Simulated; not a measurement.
# CHBF₂O with the probe K+: a probe moved round a molecule

How does the energy of CHBF₂O (SMILES O=CB(F)F) with the probe K+ change over two coordinates at once? A grid of runs gives the map.

Computed with an electronic-structure code. Level: RKS r2SCAN0-D4/def2-SVP.

## Step 1: The starting structure

SMILES `O=CB(F)F`, 6 atoms, charge 0, spin multiplicity 1.

Atoms are counted from 1 here; the program's logs count them from 0.

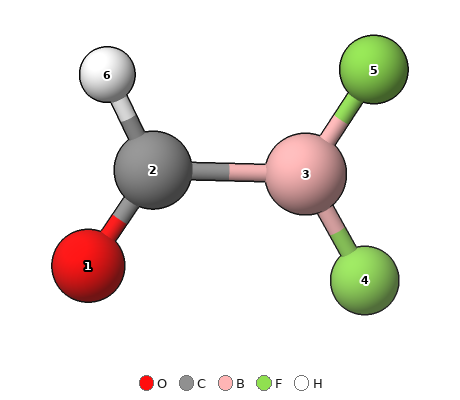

As it starts; oxygen red, carbon grey, boron pink, fluorine green, hydrogen white; atoms are numbered from 1 in the order of the file.

Coordinates:

```
O    -0.1768   -1.0019    1.4895
C    -0.0086    0.0101    0.8290
B     0.0208   -0.0251   -0.7849
F    -0.2010   -1.1464   -1.4458
F     0.2708    1.0827   -1.4722
H     0.1369    1.0166    1.3381
```

This geometry comes from a loose relaxation at PBE in a small basis, which is not shown.

## Step 2: Relaxing the molecule

input.yaml reads:

```yaml
crystal:
  periodic: [false, false, false]
  atoms:
    - { symbol: O, position_ang: [-0.176808, -1.001879, 1.489522] }
    - { symbol: C, position_ang: [-0.008611, 0.01012, 0.828977] }
    - { symbol: B, position_ang: [0.020756, -0.025095, -0.784869] }
    - { symbol: F, position_ang: [-0.200984, -1.146449, -1.445826] }
    - { symbol: F, position_ang: [0.270806, 1.082682, -1.472166] }
    - { symbol: H, position_ang: [0.136941, 1.016622, 1.338063] }
basis:
  gaussian: { orbitals: def2-SVP }
hamiltonian:
  xc: { name: r2SCAN0 }
  dispersion: d4
output:
  forces: true
relax:
  f_tol: 0.003
  max_steps: 120
```

The run is started by

```bash
> dft run input.yaml --threads 1 --pin off --max-ram 2560MiB --backend cpu --events-out ev --progress --plain --runs-dir out
```

What it wrote (excerpt; [...] marks lines left out):

```text
Warning: RAYON_NUM_THREADS=1 ignored (pool sized by the plan → 1); use --threads N
[...]
Functional definition: r2SCAN0
[...]
805 factors; integrals over basis functions are off by at most 4.1e-4 eV
[...]
mean field -9199.95410594 eV, -338.0920774405 hartree, gradient 3.1e-5 eV, S^2 0.000000; 0 other end points of the search recorded, 0 dependent functions left out
[...]
reference -9199.95411156 eV, -338.0920776471 hartree; 19, 19 occupied and 56, 56 virtual orbitals, 805 factors
relax step   1: F+E_penalty+E_count = -9199.97793189 eV  Δ(F+E_penalty+E_count) = +0.000e0 eV  max|allowed force component| = 1.380e0 eV/Å  Δτ_max = 0.0000 Å  (26 SCF iters, accepted)
[...]
relax step   3: F+E_penalty+E_count = -9200.01817931 eV  Δ(F+E_penalty+E_count) = -2.744e-3 eV  max|allowed force component| = 2.787e-2 eV/Å  Δτ_max = 0.0092 Å  (33 SCF iters, accepted)
[...]
relax step   5: F+E_penalty+E_count = -9200.01828674 eV  Δ(F+E_penalty+E_count) = -3.949e-5 eV  max|allowed force component| = 3.460e-2 eV/Å  Δτ_max = 0.0087 Å  (32 SCF iters, accepted)
[...]
relax step   7: F+E_penalty+E_count = -9200.01840579 eV  Δ(F+E_penalty+E_count) = -1.134e-5 eV  max|allowed force component| = 8.212e-4 eV/Å  Δτ_max = 0.0043 Å  (26 SCF iters, accepted)
[...]
relax step   8: F+E_penalty+E_count = -9200.01840717 eV  Δ(F+E_penalty+E_count) = -1.375e-6 eV  max|allowed force component| = 4.740e-3 eV/Å  Δτ_max = 0.0041 Å  (25 SCF iters, accepted)
[...]
relax step   9: F+E_penalty+E_count = -9200.01840797 eV  Δ(F+E_penalty+E_count) = -8.026e-7 eV  max|allowed force component| = 2.622e-3 eV/Å  Δτ_max = 0.0006 Å  (23 SCF iters, accepted)
805 factors; integrals over basis functions are off by at most 4.0e-4 eV
mean field -9199.99452078 eV, -338.0935626583 hartree, gradient 1.1e-5 eV, S^2 0.000000; 1 other end points of the search recorded, 0 dependent functions left out
[...]
reference -9199.99452640 eV, -338.0935628648 hartree; 19, 19 occupied and 56, 56 virtual orbitals, 805 factors
Total energy: -9200.01841359 eV, -338.0944407031 hartree
Atom 0 at    -0.205588    -0.982339     1.462707 Å, force     0.000181     0.000288    -0.000658 eV/Å
Atom 1 at    -0.006057     0.014927     0.821248 Å, force    -0.000884    -0.000125     0.001252 eV/Å
Atom 2 at     0.021036    -0.023524    -0.780752 Å, force     0.002622     0.000003    -0.000258 eV/Å
Atom 3 at    -0.171944    -1.140864    -1.421908 Å, force    -0.000931     0.000361    -0.000076 eV/Å
Atom 4 at     0.239218     1.073827    -1.461645 Å, force    -0.000924    -0.000496    -0.000136 eV/Å
Atom 5 at     0.165436     0.993974     1.334051 Å, force    -0.000063    -0.000030    -0.000124 eV/Å
Dipole moment:     0.066364     0.350026    -0.061747 e Å
```

Wall time 19 s (1 thread of Intel Xeon 6975P-C (Granite Rapids), shared host); peak memory 0.19 GiB.

Step by step:

```
step  energy from step 1 (eV)  largest force component (eV/Å)
   1                   0.0000                          1.3799
   2                  -0.0375                          0.2933
   3                  -0.0402                          0.0279
   4                  -0.0403                          0.0107
   5                  -0.0404                          0.0346
   6                  -0.0405                          0.0033
   7                  -0.0405                          0.0008
   8                  -0.0405                          0.0047
   9                  -0.0405                          0.0026
```

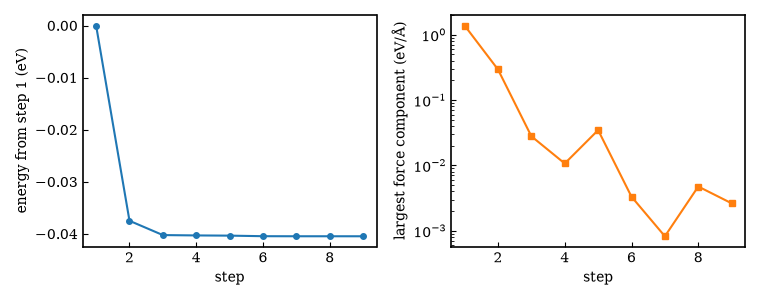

Energy and largest force along the relaxation.

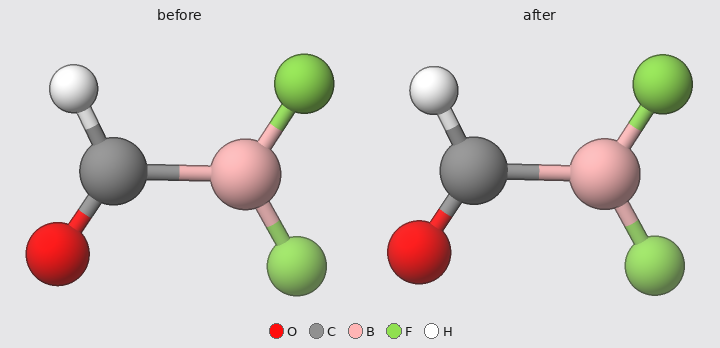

The geometry before (left) and after (right).

Bond lengths before and after, largest changes first:

```
 bond  before (Å)  after (Å)  change (Å)
C2–H6       1.137      1.118      -0.019
B3–F4       1.320      1.303      -0.018
O1–C2       1.220      1.202      -0.018
B3–F5       1.327      1.310      -0.018
C2–B3       1.614      1.603      -0.012
```

## Step 3: Reference: K+ by itself

input.yaml reads:

```yaml
crystal:
  periodic: [false, false, false]
  atoms:
    - { symbol: K, position_ang: [0.0, 0.0, 0.0] }
total_charge: 1
basis:
  gaussian: { orbitals: def2-SVP }
hamiltonian:
  xc: { name: r2SCAN0 }
```

The run is started by

```bash
> dft run input.yaml --threads 1 --pin off --max-ram 2560MiB --backend cpu --events-out ev --progress --plain --runs-dir out
```

What it wrote:

```text
Warning: RAYON_NUM_THREADS=1 ignored (pool sized by the plan → 1); use --threads N
Engine: dft, x86_64-unknown-linux-gnu
Functional definition: r2SCAN0
  parameter a = 0.25
  parameter k0 = 0.174
  parameter k1 = 0.065
  parameter a1 = 4.9479
  exchange = (1 - a)*r2scan_x(k0 = k0, k1 = k1, a1 = a1) + a*exact_x
  correlation = r2scan_c
145 factors; integrals over basis functions are off by at most 2.5e-4 eV
mean field evaluation 1: about -16317.0786 eV, gradient 4.2e-2 eV
mean field evaluation 2: about -16317.0781 eV, gradient 4.2e-2 eV
mean field evaluation 4: about -16317.0781 eV, gradient 3.3e-5 eV
mean field -16317.07811257 eV, -599.6415605241 hartree, gradient 3.2e-5 eV, S^2 0.000000; 0 other end points of the search recorded, 0 dependent functions left out
reference -16317.07811478 eV, -599.6415606054 hartree; 9, 9 occupied and 15, 15 virtual orbitals, 145 factors
Total energy: -16317.07811478 eV, -599.6415606054 hartree
```

It took 0.43 s on 1 thread of Intel Xeon 6975P-C (Granite Rapids), shared host; peak memory 0.11 GiB.

## Step 4: Setting up the map

The probe is moved over the molecule's main plane (x and y are the axes of that plane, centred on the molecule).

The axes are (1) x of the probe's K atom: 13 values from −5.76 Å; (2) y of the probe's K atom: 11 values from −4.80 Å.

Nothing else is relaxed (molecule and probe rigid). Energies count from molecule and probe far apart, each relaxed in its own basis (no counterpoise correction). Points are written as (first, second).

The probe K+ moves over a plane: the molecule's main plane. The molecule is turned into the frame of its main axes, as the inputs below show.

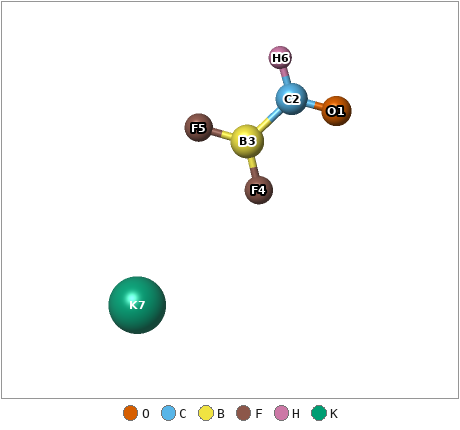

The geometry at (−4.80 Å, −2.88 Å).

Of the runs on the grid, 2 are shown in the steps below; the others differ only in the two coordinates.

## Step 5: Grid point (−4.80 Å, −2.88 Å)

input.yaml reads:

```yaml
crystal:
  periodic: [false, false, false]
  atoms:
    - { symbol: O, position_ang: [1.90626, -0.12766, 0.000301] }
    - { symbol: C, position_ang: [0.947612, 0.59816, -0.000417] }
    - { symbol: B, position_ang: [-0.540513, 0.003096, 0.000111] }
    - { symbol: F, position_ang: [-0.741445, -1.283914, -0.000136] }
    - { symbol: F, position_ang: [-1.571915, 0.810318, 0.00014] }
    - { symbol: H, position_ang: [1.077627, 1.709018, -0.001513] }
    - { symbol: K, position_ang: [-4.8, -2.88, 0.0] }
total_charge: 1
basis:
  gaussian: { orbitals: def2-SVP }
hamiltonian:
  xc: { name: r2SCAN0 }
  dispersion: d4
output:
  forces: true
```

The run is started by

```bash
> dft run input.yaml --threads 1 --pin off --max-ram 2560MiB --backend cpu --events-out ev --progress --plain --runs-dir out
```

What it wrote (excerpt; [...] marks lines left out):

```text
Warning: RAYON_NUM_THREADS=1 ignored (pool sized by the plan → 1); use --threads N
[...]
Functional definition: r2SCAN0
[...]
949 factors; integrals over basis functions are off by at most 1.2e-3 eV
[...]
mean field -25517.15343594 eV, -937.7380926232 hartree, gradient 5.5e-5 eV, S^2 0.000000; 0 other end points of the search recorded, 0 dependent functions left out
[...]
reference -25517.15344997 eV, -937.7380931386 hartree; 28, 28 occupied and 71, 71 virtual orbitals, 949 factors
Total energy: -25517.19605819 eV, -937.7396589618 hartree
Atom 0 at     1.906260    -0.127660     0.000301 Å, force    -0.151734    -0.049985    -0.000104 eV/Å
Atom 1 at     0.947612     0.598160    -0.000417 Å, force     0.106316     0.091884     0.000723 eV/Å
Atom 2 at    -0.540513     0.003096     0.000111 Å, force     0.593813     0.553975    -0.002498 eV/Å
Atom 3 at    -0.741445    -1.283914    -0.000136 Å, force    -0.346753    -0.403522     0.000940 eV/Å
Atom 4 at    -1.571915     0.810318     0.000140 Å, force    -0.236309    -0.153062     0.000804 eV/Å
Atom 5 at     1.077627     1.709018    -0.001513 Å, force    -0.039555    -0.061858     0.000140 eV/Å
Atom 6 at    -4.800000    -2.880000     0.000000 Å, force     0.074222     0.022568    -0.000005 eV/Å
Dipole moment:    -3.257732    -1.549134    -0.000122 e Å
```

Run time: 5.9 s. Hardware: 1 thread of Intel Xeon 6975P-C (Granite Rapids), shared host; peak memory 0.24 GiB.

Energy on the map's scale: −2.3 kcal/mol.

## Step 6: Grid point (3.84 Å, −1.92 Å)

Changes to input.yaml since step 5:

```diff
@@ -9,3 +9,3 @@
     - { symbol: H, position_ang: [1.077627, 1.709018, -0.001513] }
-    - { symbol: K, position_ang: [-4.8, -2.88, 0.0] }
+    - { symbol: K, position_ang: [3.84, -1.92, 0.0] }
 total_charge: 1
```

The run is started by

```bash
> dft run input.yaml --threads 1 --pin off --max-ram 2560MiB --backend cpu --events-out ev --progress --plain --runs-dir out
```

What it wrote (excerpt; [...] marks lines left out):

```text
Warning: RAYON_NUM_THREADS=1 ignored (pool sized by the plan → 1); use --threads N
[...]
Functional definition: r2SCAN0
[...]
949 factors; integrals over basis functions are off by at most 1.2e-3 eV
[...]
mean field -25517.91020705 eV, -937.7659034483 hartree, gradient 3.0e-5 eV, S^2 0.000000; 0 other end points of the search recorded, 0 dependent functions left out
[...]
reference -25517.91023119 eV, -937.7659043354 hartree; 28, 28 occupied and 71, 71 virtual orbitals, 949 factors
Total energy: -25517.94418668 eV, -937.7671521766 hartree
Atom 0 at     1.906260    -0.127660     0.000301 Å, force     0.840333    -0.598899    -0.000012 eV/Å
Atom 1 at     0.947612     0.598160    -0.000417 Å, force    -0.579744     0.756962     0.000227 eV/Å
Atom 2 at    -0.540513     0.003096     0.000111 Å, force    -1.071935     0.084571    -0.002312 eV/Å
Atom 3 at    -0.741445    -1.283914    -0.000136 Å, force     0.297248     0.048538     0.000916 eV/Å
Atom 4 at    -1.571915     0.810318     0.000140 Å, force     0.559359    -0.187939     0.000789 eV/Å
Atom 5 at     1.077627     1.709018    -0.001513 Å, force     0.070290    -0.203908     0.000261 eV/Å
Atom 6 at     3.840000    -1.920000     0.000000 Å, force    -0.115550     0.100674     0.000131 eV/Å
Dipole moment:     2.084770    -0.738695    -0.000195 e Å
```

Wall time 6.9 s (1 thread of Intel Xeon 6975P-C (Granite Rapids), shared host); peak memory 0.24 GiB.

That is −19.5 kcal/mol from the zero.

## Step 7: All points together

101 points were computed, and 42 have no value (skipped by design, atoms too close, or no result). Energies in kcal/mol, from molecule and probe far apart, each relaxed in its own basis (no counterpoise correction):

| y of the probe's K atom (Å) ↓, x of the probe's K atom (Å) → | −5.76 | −4.80 | −3.84 | −2.88 | −1.92 | −0.96 | 0.00 | 0.96 | 1.92 | 2.88 | 3.84 | 4.80 | 5.76 |
| --- | --- | --- | --- | --- | --- | --- | --- | --- | --- | --- | --- | --- | --- |
| 4.80 | 0.4 | 0.3 | 0.2 | 0.1 | 0.4 | 1.2 | 2.0 | 2.3 | 1.9 | 1.2 | 0.6 | 0.1 | −0.1 |
| 3.84 | 0.0 | −0.5 | −1.4 | −2.3 | −1.8 | 0.6 | 4.5 | 8.6 | 4.9 | 0.6 | −0.8 | −1.0 | −1.0 |
| 2.88 | −0.6 | −1.9 | −4.1 | −3.4 | – | 16.5 | – | – | – | 2.8 | −4.1 | −3.6 | −2.5 |
| 1.92 | −1.3 | −3.5 | −5.2 | – | – | – | – | – | – | – | −9.0 | −7.9 | −4.9 |
| 0.96 | −1.7 | −4.3 | −0.9 | – | – | – | – | – | – | – | −3.4 | −12.6 | −7.5 |
| 0.00 | −1.7 | −4.1 | −3.2 | – | – | – | – | – | – | – | – | −15.8 | −9.2 |
| −0.96 | −1.5 | −3.5 | −5.6 | 21.7 | – | – | – | – | – | – | – | −16.2 | −9.2 |
| −1.92 | −1.3 | −2.8 | −5.3 | 1.6 | – | – | – | – | – | – | −19.5 | −13.4 | −7.9 |
| −2.88 | −1.1 | −2.3 | −4.6 | −6.9 | – | – | – | −12.8 | −18.6 | −17.7 | −14.1 | −9.5 | −6.1 |
| −3.84 | −1.0 | −1.8 | −3.4 | −5.8 | −8.2 | −9.5 | −11.4 | −12.6 | −12.3 | −10.9 | −8.6 | −6.3 | −4.6 |
| −4.80 | −0.9 | −1.4 | −2.3 | −3.6 | −5.2 | −6.4 | −7.1 | −7.2 | −7.0 | −6.3 | −5.4 | −4.4 | −3.5 |

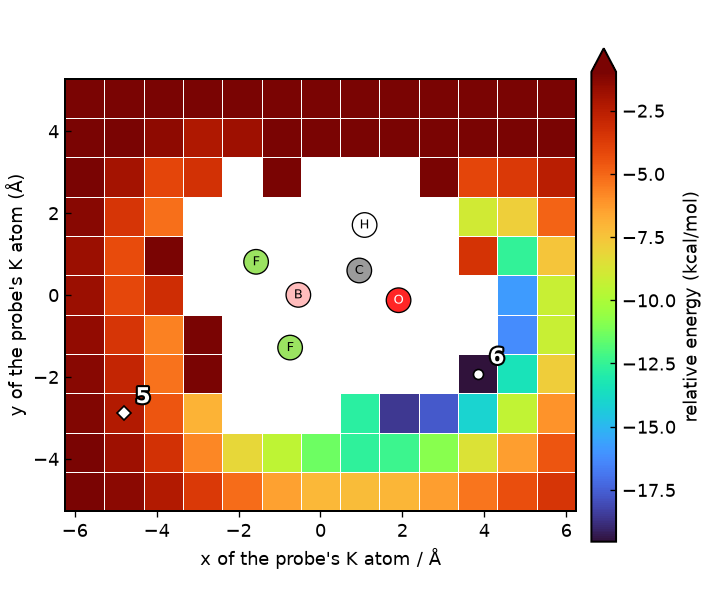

The map; numbers mark the steps of this session that print a point's run. In the figure: one coloured cell a grid point, labelled circles for the molecule's atoms, projected on the plane, one colour for all values above the top of the scale, blanks where no value was computed.

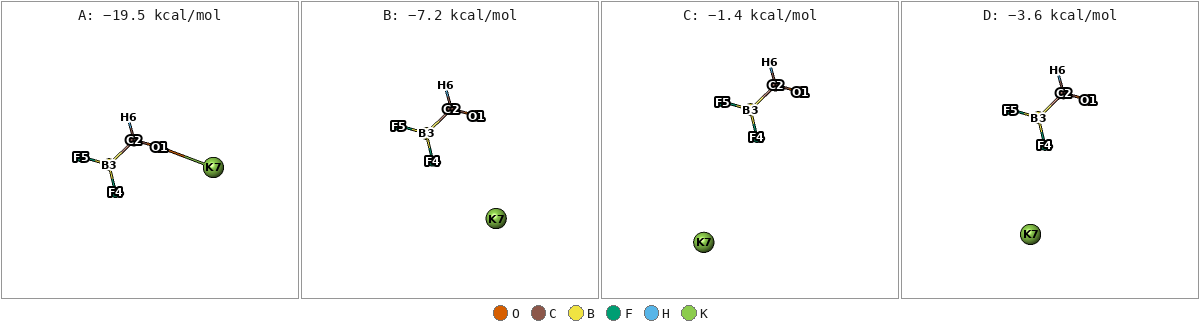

Structures on the grid, at one scale: A at (3.84 Å, −1.92 Å); B at (0.96 Å, −4.80 Å); C at (−4.80 Å, −4.80 Å); D at (−2.88 Å, −4.80 Å).

The charge on the probe (e) at each point:

```tsv
y of the probe's K atom (Å) ↓, x of the probe's K atom (Å) →	−5.76	−4.80	−3.84	−2.88	−1.92	−0.96	0.00	0.96	1.92	2.88	3.84	4.80	5.76
4.80	0.999	0.998	0.995	0.989	0.982	0.974	0.972	0.979	0.985	0.990	0.995	0.998	0.999
3.84	0.998	0.994	0.983	0.966	0.947	0.930	0.948	0.970	0.982	0.979	0.985	0.994	0.997
2.88	0.996	0.985	0.961	0.937	–	0.894	–	–	–	0.940	0.955	0.980	0.993
1.92	0.992	0.973	0.944	–	–	–	–	–	–	–	0.921	0.956	0.983
0.96	0.990	0.966	0.931	–	–	–	–	–	–	–	0.901	0.937	0.972
0.00	0.991	0.966	0.928	–	–	–	–	–	–	–	–	0.930	0.968
−0.96	0.993	0.973	0.931	0.878	–	–	–	–	–	–	–	0.933	0.973
−1.92	0.996	0.983	0.947	0.911	–	–	–	–	–	–	0.916	0.952	0.983
−2.88	0.998	0.991	0.971	0.942	–	–	–	0.879	0.895	0.919	0.948	0.976	0.992
−3.84	0.999	0.996	0.987	0.969	0.952	0.940	0.932	0.932	0.945	0.963	0.979	0.991	0.996
−4.80	0.999	0.998	0.995	0.989	0.981	0.976	0.975	0.978	0.983	0.989	0.994	0.997	0.998
```

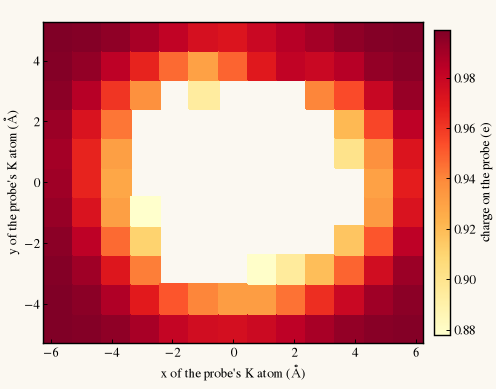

The charge on the probe over the grid. The picture shows one coloured cell a grid point, blanks where no value was computed.

On the same grid, largest force on an atom (eV/Å):

| y of the probe's K atom (Å) ↓, x of the probe's K atom (Å) → | −5.76 | −4.80 | −3.84 | −2.88 | −1.92 | −0.96 | 0.00 | 0.96 | 1.92 | 2.88 | 3.84 | 4.80 | 5.76 |
| --- | --- | --- | --- | --- | --- | --- | --- | --- | --- | --- | --- | --- | --- |
| 4.80 | 0.58 | 0.71 | 0.87 | 1.00 | 1.05 | 0.96 | 1.02 | 1.16 | 1.06 | 0.79 | 0.53 | 0.45 | 0.38 |
| 3.84 | 0.70 | 0.94 | 1.26 | 1.58 | 1.73 | 1.57 | 1.37 | 1.51 | 1.43 | 1.07 | 0.72 | 0.57 | 0.45 |
| 2.88 | 0.84 | 1.23 | 1.81 | 2.53 | – | 3.13 | – | – | – | 1.22 | 0.99 | 0.73 | 0.54 |
| 1.92 | 0.95 | 1.48 | 2.40 | – | – | – | – | – | – | – | 1.25 | 0.89 | 0.63 |
| 0.96 | 0.97 | 1.55 | 2.67 | – | – | – | – | – | – | – | 2.58 | 1.00 | 0.69 |
| 0.00 | 0.89 | 1.39 | 2.31 | – | – | – | – | – | – | – | – | 1.06 | 0.70 |
| −0.96 | 0.77 | 1.12 | 1.74 | 5.22 | – | – | – | – | – | – | – | 1.06 | 0.68 |
| −1.92 | 0.66 | 0.93 | 1.47 | 2.54 | – | – | – | – | – | – | 1.08 | 0.92 | 0.59 |
| −2.88 | 0.58 | 0.81 | 1.24 | 2.01 | – | – | – | 2.50 | 1.59 | 1.10 | 0.92 | 0.67 | 0.48 |
| −3.84 | 0.51 | 0.69 | 0.99 | 1.45 | 1.98 | 2.31 | 2.17 | 1.68 | 1.19 | 0.86 | 0.65 | 0.51 | 0.41 |
| −4.80 | 0.45 | 0.58 | 0.76 | 1.00 | 1.25 | 1.39 | 1.33 | 1.12 | 0.87 | 0.67 | 0.53 | 0.43 | 0.36 |

## Step 8: What came out

| quantity | value |
| --- | --- |
| lowest point | (3.84 Å, −1.92 Å) [nearest 1 O at 2.64 Å], −19.5 kcal/mol |
| highest computed point (blank points may lie higher) | (−2.88 Å, −0.96 Å), 41.3 kcal/mol above the lowest |
| charge on the probe (e) | 0.878 at (−2.88 Å, −0.96 Å) to 0.999 at (−5.76 Å, −4.80 Å); 0.916 at the lowest point |
| largest force on an atom (eV/Å) | 0.36 at (5.76 Å, −4.80 Å) to 5.22 at (−2.88 Å, −0.96 Å); 1.08 at the lowest point |
| time for the whole task | 8.5 min on 1 thread, shared host |

What this shows: The lowest computed point is at (3.84 Å, −1.92 Å) [nearest 1 O at 2.64 Å], −19.5 kcal/mol from molecule and probe far apart, each relaxed in its own basis (no counterpoise correction). The grid is coarse, so the true minimum lies between grid points and may sit elsewhere than the lowest one. The highest computed point, (−2.88 Å, −0.96 Å) [nearest 2 F at 2.18 Å], lies 41.3 kcal/mol above the lowest. Between some neighbouring points the energy changes steeply; a change of electronic state there was not ruled out. Without a counterpoise correction the wells come out somewhat too deep.
